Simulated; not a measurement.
# Simulated STM of Pt(511), part 2 of 3

Wanted: filled- and empty-state images of Pt(511).

Plane-wave DFT, PBE, built-in PAW (the session's first sound run).

So far, work function, upper face (eV): step 2 (relaxing the slab) 5.57.

**3. Images and spectra**

This step: plane-wave DFT, PBE, built-in PAW; Tersoff-Hamann images.

In the Tersoff-Hamann model the current follows the density of the states between the Fermi level and the bias, at the tip's place. That density is a faint tail, so the mesh is dense, empty bands are added and converged tightly, and narrow windows give the spectrum.

Input file input.yaml:

```yaml
crystal:
  lattice:
    - [2.77185858, 0.0, 0.0]
    - [-1.38592929, 7.20149984, 0.0]
    - [0.0, 0.0, 24.5440435174]
  atoms:
    - { symbol: Pt, position: [0.555555555, 0.11111111, 0.3463162047] }
    - { symbol: Pt, position: [0.74074074, 0.48148148, 0.3770529638] }
    - { symbol: Pt, position: [0.925925925, 0.85185185, 0.4077897228] }
    - { symbol: Pt, position: [0.1117740425, 0.2247091163, 0.4399751074] }
    - { symbol: Pt, position: [0.3001605461, 0.6010199956, 0.4701020066] }
    - { symbol: Pt, position: [0.4871242563, 0.9764241268, 0.5043930627] }
    - { symbol: Pt, position: [0.6663596924, 0.3370649156, 0.5352554059] }
    - { symbol: Pt, position: [0.8569838501, 0.7172073571, 0.562345197] }
    - { symbol: Pt, position: [0.048495604, 0.1025088801, 0.6063576219] }
    - { symbol: Pt, position: [0.2306642682, 0.4649178911, 0.6271610889] }
    - { symbol: Pt, position: [0.4094410755, 0.824497117, 0.6537128636] }
kpoints:
  mp_grid: { grid: [22, 8, 1] }
hamiltonian:
  xc: pbe
scf:
  occupations: { method: fermi_dirac, width: 0.05 }
  convergence: { dr2_threshold: 1.0e-09 }
  n_extra_bands: 23
efield:
  axis: 3
  dipole_correction: true
  ramp_position: 0.97
  ramp_width: 0.06
output:
  band_densities:
    - { e_range: [-0.1, 0] }
    - { e_range: [-0.5, 0] }
    - { e_range: [-1.0, 0] }
    - { e_range: [0, 0.1] }
    - { e_range: [0, 0.5] }
    - { e_range: [0, 1.0] }
    - { e_range: [-2.0, -1.8] }
    - { e_range: [-1.8, -1.6] }
    - { e_range: [-1.6, -1.4] }
    - { e_range: [-1.4, -1.2] }
    - { e_range: [-1.2, -1.0] }
    - { e_range: [-1.0, -0.8] }
    - { e_range: [-0.8, -0.6] }
    - { e_range: [-0.6, -0.4] }
    - { e_range: [-0.4, -0.2] }
    - { e_range: [-0.2, 0.0] }
    - { e_range: [0.0, 0.2] }
    - { e_range: [0.2, 0.4] }
    - { e_range: [0.4, 0.6] }
    - { e_range: [0.6, 0.8] }
    - { e_range: [0.8, 1.0] }
    - { e_range: [1.0, 1.2] }
    - { e_range: [1.2, 1.4] }
    - { e_range: [1.4, 1.6] }
    - { e_range: [1.6, 1.8] }
    - { e_range: [1.8, 2.0] }
  band_residual_tolerance: 0.0001
  dos: { projected: true, e_range: [-5, 4] }
  write_potential: true
  write_density: true
  volumetric_format: npy
```

The run is started by

```bash
$ dft run input.yaml --threads 4 --pin off --max-ram 6144MiB --backend cpu --events-out ev --progress --plain --runs-dir out
```

Numbers of over 12 decimals in the logs are rounded to 6 here.

Output:

```text
[...]
Crystal: 11 atoms, lattice volume = 489.937 Å³
Basis set: ecut = 420 eV, 9611 PW (Γ)
Bands: 122, of which v1, the nominal top of the filled ones, is band 99 counted from 1 (98 counted from 0)
Symmetry: 1 space group operations
[...]
k-points: 90 of 176 (time reversal used)
[...]
SCF iter   1: F=—  HF=-137748.750300 eV  |F-HF|=—  |Δ(HF+E_count)|=         —  Δρ=8.17e-3  dr2=1.70e0  ethr=1.77e-3  p=-0.014 e·Å  D=-5.29e-3 V/Å  ΔV_dip=0.13 eV  dr2_dipole=1.04e-1  V_vac-E_F(+/−)=5.25/5.12 eV  ⟨swp⟩=8.0  Hψ=46690  notcnv=0  defer=725
[...]
SCF iter  14: F=-137748.696644 eV  HF=-137748.696644 eV  |F-HF|=4.66e-10  |Δ(HF+E_count)|=  6.11e-10  Δρ=1.72e-7  dr2=2.53e-10  ethr=1.00e-12  p=-0.007 e·Å  D=-2.71e-3 V/Å  ΔV_dip=0.07 eV  dr2_dipole=9.62e-12  V_vac-E_F(+/−)=5.57/5.51 eV  ⟨swp⟩=21.1  Hψ=46677  notcnv=0
SCF 1 converged in 14 iterations: F = -137748.696644 eV  dr2 = 2.53e-10
[...]
WARN: The output density's exchange-correlation potential varies sharply where the density is thin. Do not read a vacuum level from v_tot or v_xc, or from such a field of the output density. On a cell that repeats whose density bears no net charge and no dipole along the vacuum's axis use v_es (v_loc + v_h of the components); under efield.dipole_correction with no amplitude use v_es + v_field, which holds any externa [...]
SCF converged after 14 iterations
Free energy (F): -137748.696644 eV
[...]
Internal energy: -137748.537095 eV  (E = F + TS)
E sigma→0 (E₀):  -137748.616869 eV
Entropy (-TS):   -0.159549 eV (-14.504 meV/atom)
Fermi energy:    4.196897 eV
Dipole field:    D = -0.002713 V/Å  (p = -0.007345 e·Å, saw-weighted, corrected)
Work function:   Φ+ = 5.5736 eV   Φ− = 5.5071 eV
[...]
--- Band table (eV; the first three rows and the last of 90) ---
  k-point 0: bands = [... 95 lower, 3.5750, 3.8917, 3.9564, 4.0879, 4.1310, 4.3153, 4.3569, 4.3735, ... 19 higher]
  k-point 1: bands = [... 95 lower, 3.6289, 3.8718, 4.0236, 4.0786, 4.1270, 4.2092, 4.3070, 4.3567, ... 19 higher]
  k-point 2: bands = [... 95 lower, 3.7246, 3.7613, 3.8454, 4.0331, 4.0869, 4.1312, 4.2938, 4.3155, ... 19 higher]
  k-point 89: bands = [... 95 lower, 4.4117, 4.5705, 4.8314, 4.9236, 5.3670, 6.1874, 6.3977, 6.7042, ... 19 higher]
--- Band densities, each state counted as filled ---
  window                                       electrons  max residual (eV)  cut levels
  e_range: [-0.1, 0]                            1.931818             3.7e-6           0
  e_range: [-0.5, 0]                            9.943182             3.7e-6           0
  e_range: [-1, 0]                             19.420455             3.7e-6           0
  e_range: [0, 0.1]                             2.068182             1.4e-5           0
  e_range: [0, 0.5]                             6.875000             2.5e-5           0
  e_range: [0, 1]                               9.272727             3.5e-5           0
  e_range: [-2, -1.8]                           3.715909             2.6e-6           0
  e_range: [-1.8, -1.6]                         3.431818             2.6e-6           0
  e_range: [-1.6, -1.4]                         3.522727             2.6e-6           0
  e_range: [-1.4, -1.2]                         4.375000             2.6e-6           0
  e_range: [-1.2, -1]                           3.261364             2.6e-6           0
  e_range: [-1, -0.8]                           3.875000             2.6e-6           0
  e_range: [-0.8, -0.6]                         3.965909             2.6e-6           0
  e_range: [-0.6, -0.4]                         3.681818             2.6e-6           0
  e_range: [-0.4, -0.2]                         4.250000             2.6e-6           0
  e_range: [-0.2, 0]                            3.647727             3.7e-6           0
  e_range: [0, 0.2]                             4.045455             2.0e-5           0
  e_range: [0.2, 0.4]                           2.238636             2.5e-5           0
  e_range: [0.4, 0.6]                           1.295455             2.4e-5           0
  e_range: [0.6, 0.8]                           0.954545             3.5e-5           0
  e_range: [0.8, 1]                             0.738636             2.4e-5           0
  e_range: [1, 1.2]                             0.625000             1.5e-5           0
  e_range: [1.2, 1.4]                           0.727273             1.0e-5           0
  e_range: [1.4, 1.6]                           0.670455             1.4e-5           0
  e_range: [1.6, 1.8]                           0.670455             1.4e-5           0
  e_range: [1.8, 2]                             0.590909             1.2e-5           0
```

Run time: 5.4 min. Hardware: 4 threads of Arm Neoverse V1, shared host; peak memory 5.2 GiB; 21 min of CPU time.

Numbers from this step:

| Quantity | Value |
| --- | --- |
| energy at zero smearing | -137748.6169 eV |
| work function, upper face | 5.574 eV |
| work function, lower face | 5.507 eV |
| dipole along the normal | -0.007345 e·Å |
| decay constant at -0.1 V | 1.313 Å⁻¹ |
| decay constant at -0.5 V | 1.322 Å⁻¹ |
| decay constant at -1 V | 1.347 Å⁻¹ |
| decay constant at +0.1 V | 1.292 Å⁻¹ |
| decay constant at +0.5 V | 1.240 Å⁻¹ |
| decay constant at +1 V | 1.199 Å⁻¹ |
| step between the vacuum levels | 0.06658 eV |

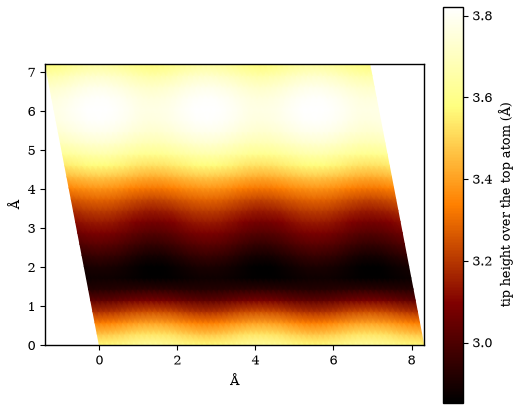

Tip height over the top atom over a1 and a2. Constant current at the density 4.417e-06 e/Å^3, sample bias +0.1 V. The cell is repeated, with its origin at the lower left corner.

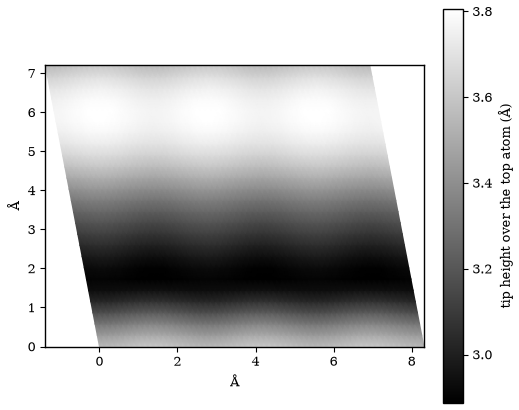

Tip height over the top atom over a1 and a2. Constant current at the density 2.094e-05 e/Å^3, sample bias +0.5 V. The cell is repeated, with its origin at the lower left corner.

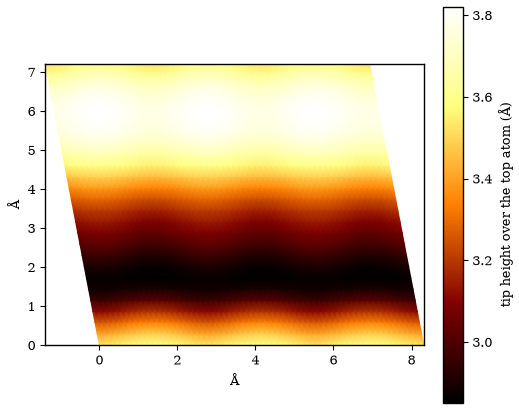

Tip height over the top atom over a1 and a2. Constant current at the density 2.146e-05 e/Å^3, sample bias -0.5 V. The cell is repeated, with its origin at the lower left corner.

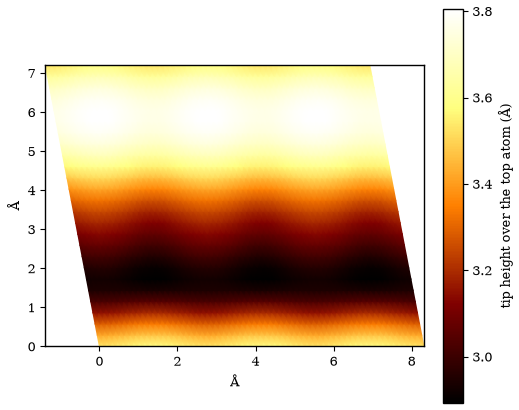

Tip height over the top atom over a1 and a2. Constant current at the density 3.988e-05 e/Å^3, sample bias -1 V. The cell is repeated, with its origin at the lower left corner.

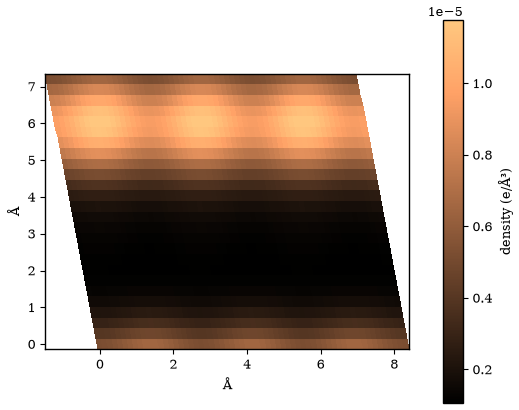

Density over a1 and a2. Constant height 3.5 Å over the top atom, sample bias -0.1 V. The cell is repeated, with its origin at the lower left corner.

Table of local density of states 4 A over the top atom by energy, zero at the Fermi level; values in e/(Å³ eV):

| energy (eV) | mean over the cell | over Pt (atom 11) |
| --- | --- | --- |
| -1.90 | 1.4e-6 | 2.1e-6 |
| -1.70 | 2.1e-6 | 3.8e-6 |
| -1.50 | 2.8e-6 | 4.9e-6 |
| -1.30 | 6.8e-6 | 1.3e-5 |
| -1.10 | 9.9e-6 | 2.0e-5 |
| -0.90 | 1.1e-5 | 2.3e-5 |
| -0.70 | 9.1e-6 | 2.0e-5 |
| -0.50 | 7.4e-6 | 1.5e-5 |
| -0.30 | 1.4e-5 | 3.1e-5 |
| -0.10 | 1.1e-5 | 2.5e-5 |
| -0.05 | 1.2e-5 | 2.9e-5 |
| 0.05 | 1.2e-5 | 2.7e-5 |
| 0.10 | 1.3e-5 | 2.8e-5 |
| 0.30 | 1.3e-5 | 2.5e-5 |
| 0.50 | 1.2e-5 | 2.3e-5 |
| 0.70 | 1.7e-5 | 3.0e-5 |
| 0.90 | 1.8e-5 | 3.4e-5 |
| 1.10 | 1.9e-5 | 3.4e-5 |
| 1.30 | 1.6e-5 | 3.0e-5 |
| 1.50 | 2.6e-5 | 4.9e-5 |
| 1.70 | 3.0e-5 | 5.9e-5 |
| 1.90 | 2.0e-5 | 3.6e-5 |

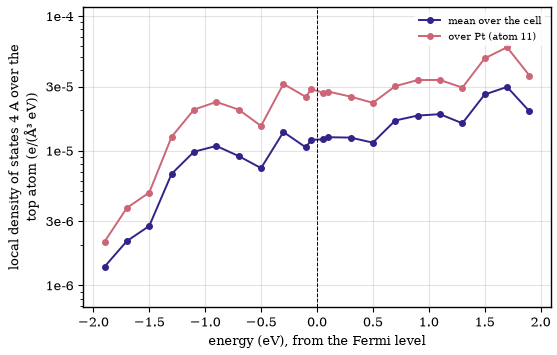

Local density of states 4 A over the top atom, plotted against energy.

States from -1 to 0 eV. The planar mean of the window's density by height over the top atom:

| height over the top atom (Å) | planar mean of the window's density (e/Å³) |
| --- | --- |
| 1.50 | 0.00786 |
| 1.75 | 0.00414 |
| 2.00 | 0.00214 |
| 2.25 | 0.00111 |
| 2.50 | 5.7e-4 |
| 2.75 | 3.0e-4 |
| 3.00 | 1.5e-4 |
| 3.25 | 7.8e-5 |
| 3.50 | 4.0e-5 |
| 3.75 | 2.0e-5 |
| 4.00 | 1.0e-5 |
| 4.25 | 5.3e-6 |
| 4.50 | 2.7e-6 |
| 4.75 | 1.4e-6 |
| 5.00 | 7.0e-7 |
| 5.25 | 3.6e-7 |
| 5.50 | 1.8e-7 |
| 5.75 | 9.3e-8 |
| 6.00 | 4.8e-8 |
| 6.25 | 2.4e-8 |
| 6.50 | 1.3e-8 |
| 6.75 | 6.5e-9 |

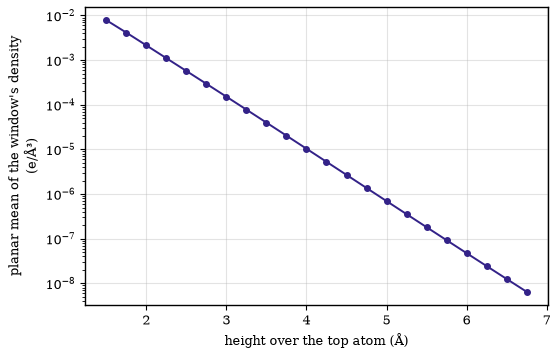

Planar mean of the window's density, plotted against height over the top atom.

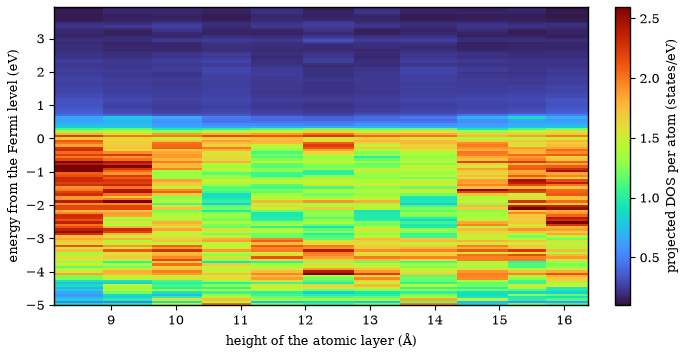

Projected DOS per atom over height of the atomic layer and energy from the Fermi level. Layers: Pt Pt Pt Pt Pt Pt Pt Pt Pt Pt Pt from below.

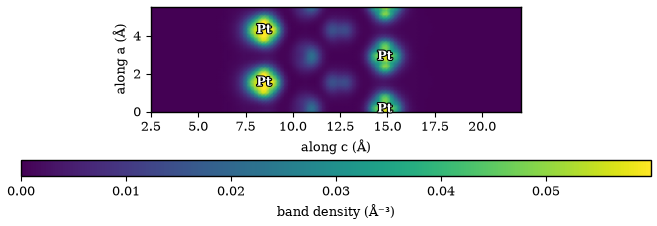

Band density in the ca plane at fractional y = 0.103, with atoms of Pt within 0.2 Å of it. The far vacuum is left out of the map.

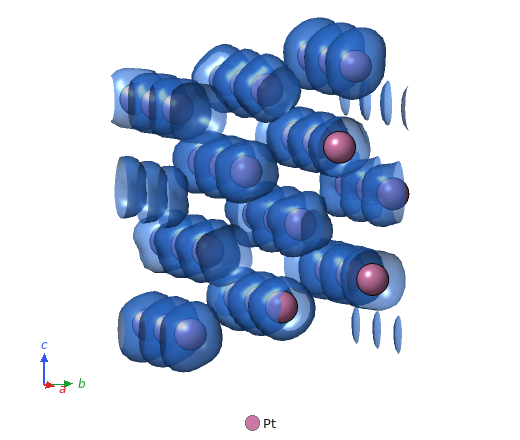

Surface of band density = 0.017 Å⁻³, which holds about 70 % of the integral of its size. 3×1×1 cells are drawn.

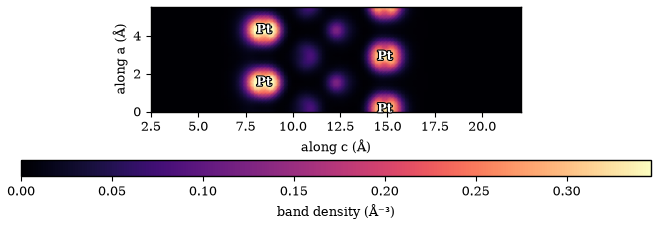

Band density in the ca plane at fractional y = 0.103, with atoms of Pt within 0.2 Å of it. The far vacuum is left out of the map.

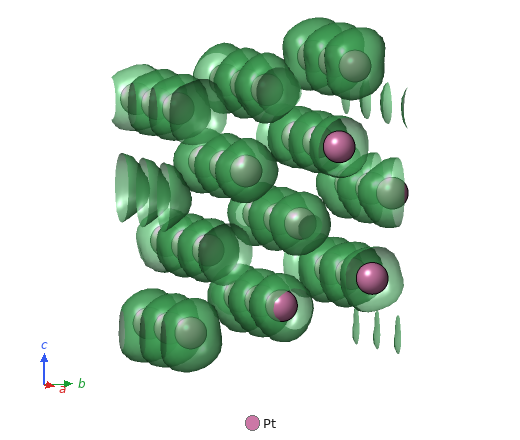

Surface of band density = 0.084 Å⁻³, which holds about 70 % of the integral of its size. 3×1×1 cells are drawn.

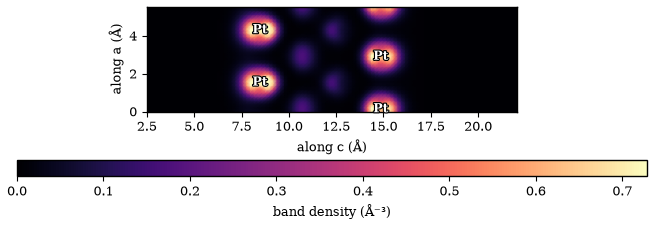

Band density in the ca plane at fractional y = 0.103, with atoms of Pt within 0.2 Å of it. The far vacuum is left out of the map.

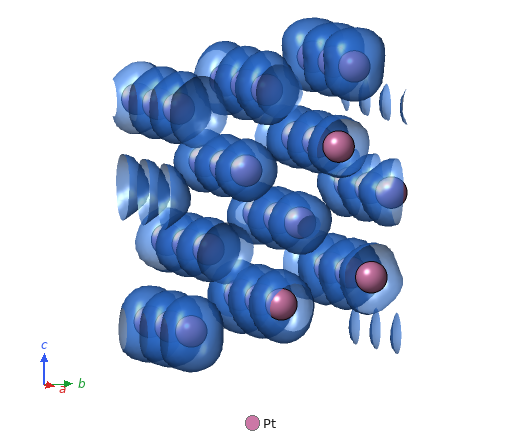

Surface of band density = 0.15 Å⁻³, which holds about 70 % of the integral of its size. 3×1×1 cells are drawn.

By hand: a state at energy E under a flat barrier decays with κ = 0.512 √(barrier in eV) Å⁻¹. For the window at +0.1 V the mean barrier is 5.57 − (+0.05) = 5.52 eV, so κ = 1.20 Å⁻¹ for states at the zone centre; the fit gives 1.29 Å⁻¹. It is larger, as for states with momentum along the surface, which decay faster.

Over the biases and setpoints the corrugation runs from 0.80 to 0.98 Å.

**4. The same run with other settings**

A run with a changed input: it repeats the earlier run that gave the images with kpoints.mp_grid.grid from [22, 8, 1] to [6, 2, 1]; its output block differs too.

input.yaml, the sections that differ from step 3:

```yaml
kpoints:
  mp_grid: { grid: [6, 2, 1] }
output:
  band_densities: [{ e_range: [-0.5, 0] }, { e_range: [0, 0.5] }]
  write_potential: true
  write_density: true
  volumetric_format: npy
# crystal, hamiltonian, scf, efield: as in step 3
```

Output:

```text
[...]
Crystal: 11 atoms, lattice volume = 489.937 Å³
Basis set: ecut = 420 eV, 9611 PW (Γ)
Bands: 122, of which v1, the nominal top of the filled ones, is band 99 counted from 1 (98 counted from 0)
Symmetry: 1 space group operations
[...]
k-points: 8 of 12 (time reversal used)
[...]
SCF iter   1: F=—  HF=-137748.952326 eV  |F-HF|=—  |Δ(HF+E_count)|=         —  Δρ=9.50e-3  dr2=2.17e0  ethr=1.77e-3  p=-0.014 e·Å  D=-5.29e-3 V/Å  ΔV_dip=0.13 eV  dr2_dipole=1.41e-1  V_vac-E_F(+/−)=5.27/5.14 eV  ⟨swp⟩=7.6  Hψ=4019  notcnv=0  defer=70
[...]
SCF iter  14: F=-137748.881612 eV  HF=-137748.881612 eV  |F-HF|=1.16e-10  |Δ(HF+E_count)|=   1.43e-9  Δρ=1.81e-7  dr2=2.73e-10  ethr=1.00e-12  p=-0.007 e·Å  D=-2.51e-3 V/Å  ΔV_dip=0.06 eV  dr2_dipole=1.42e-11  V_vac-E_F(+/−)=5.58/5.52 eV  ⟨swp⟩=17.0  Hψ=3729  notcnv=0
SCF 1 converged in 14 iterations: F = -137748.881612 eV  dr2 = 2.73e-10
[...]
SCF converged after 14 iterations
Free energy (F): -137748.881612 eV
[...]
Internal energy: -137748.728683 eV  (E = F + TS)
E sigma→0 (E₀):  -137748.805147 eV
Entropy (-TS):   -0.152930 eV (-13.903 meV/atom)
Fermi energy:    4.180428 eV
Dipole field:    D = -0.002516 V/Å  (p = -0.006811 e·Å, saw-weighted, corrected)
Work function:   Φ+ = 5.5830 eV   Φ− = 5.5213 eV
[...]
--- Band table (eV; the first three rows and the last of 8) ---
  k-point 0: bands = [... 95 lower, 3.5952, 3.9070, 3.9719, 4.1038, 4.1288, 4.3177, 4.3640, 4.3682, ... 19 higher]
  k-point 1: bands = [... 95 lower, 3.7159, 3.7285, 3.8985, 3.9575, 4.1723, 4.2279, 4.2614, 4.3779, ... 19 higher]
  k-point 2: bands = [... 95 lower, 3.5038, 3.6216, 3.7748, 4.0323, 4.0701, 4.1166, 4.3241, 4.4267, ... 19 higher]
  k-point 7: bands = [... 95 lower, 4.4162, 4.5692, 4.8541, 4.9494, 5.3866, 6.1988, 6.4167, 6.7271, ... 19 higher]
--- Band densities, each state counted as filled ---
  window                                       electrons  max residual (eV)  cut levels
  e_range: [-0.5, 0]                            9.833333             3.0e-6           0
  e_range: [0, 0.5]                             6.500000             1.8e-5           0
```

It took 20 s on 4 threads; peak memory 1.5 GiB; 79 s of CPU time.

| quantity | this run | earlier run | difference |
| --- | --- | --- | --- |
| work function, upper face (eV) | 5.583 | 5.574 | 0.0094 |
| work function, lower face (eV) | 5.521 | 5.507 | 0.014 |
| dipole along the normal (e·Å) | -0.006811 | -0.007345 | 5.3e-4 |
| decay constant at -0.5 V (Å⁻¹) | 1.330 | 1.322 | 0.0077 |
| corrugation at -0.5 V, setpoint from 3.5 Å (Å) | 0.9804 | 0.9743 | 0.0061 |
| decay constant at +0.5 V (Å⁻¹) | 1.215 | 1.240 | -0.025 |
| corrugation at +0.5 V, setpoint from 3.5 Å (Å) | 0.8788 | 0.9255 | -0.047 |

What moves beyond 0.01 in its unit (for the dipole 0.5 % and 5e-5 e·Å, for corrugations under 0.1 Å a tenth of their size): dipole along the normal (+0.000533 e·Å), corrugation at +0.5 V, setpoint from 3.5 Å (-0.0467 Å), decay constant at +0.5 V (-0.025 Å⁻¹) and work function, lower face (+0.0142 eV).

The change shows in the results, which are not taken further.

(Part 2 of 3 ends here.)

[Logs are printed without paths, hosts, clocks, repeated set-up lines and the standing remarks that a program may print on its own settings, such as how far it seeks lower states.]

[Hosts, paths, dates, database ids (printed as entryN), source tags and the programs' standing remarks are cut or masked in the printed files.]
